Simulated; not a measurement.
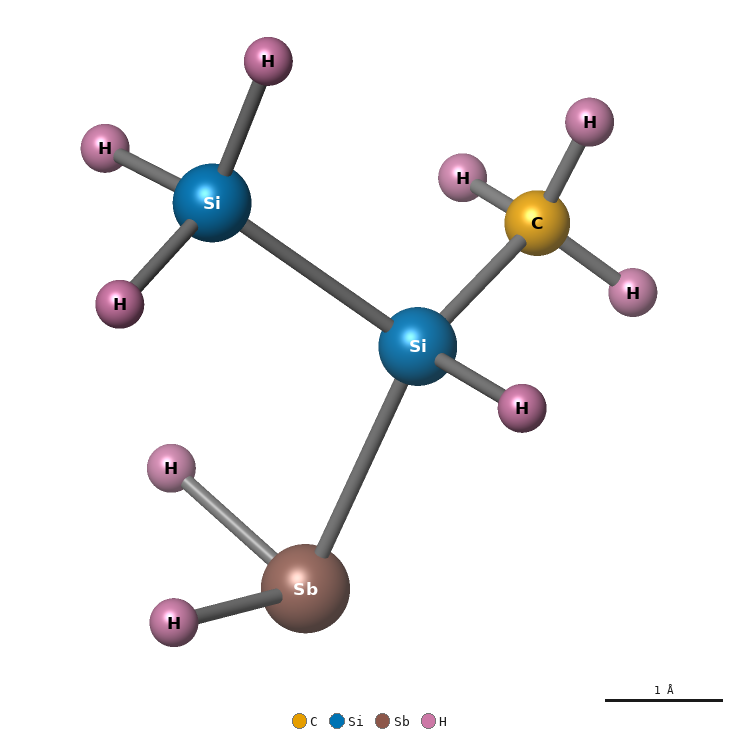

Ball-and-stick drawing of a structure.

The geometry was computed by an optimisation with PBE-D4/def2-SVP. No frequency run is at hand to confirm it as a minimum.

Description:

The molecule is CH₉SbSi₂. Its SMILES string is `C[Si@@H]([SiH3])[SbH2]`. Among its groups: Si–H bond. The point group is C1. Coordination: 1 C tetrahedral; 2 Si tetrahedral; 1 Sb trigonal pyramidal.

Time and hardware: a run of the calculation behind this (13 atoms in its input) took 14 s (wall time) on 4 threads of Arm Neoverse N1. The host was shared, and the program was a development build.
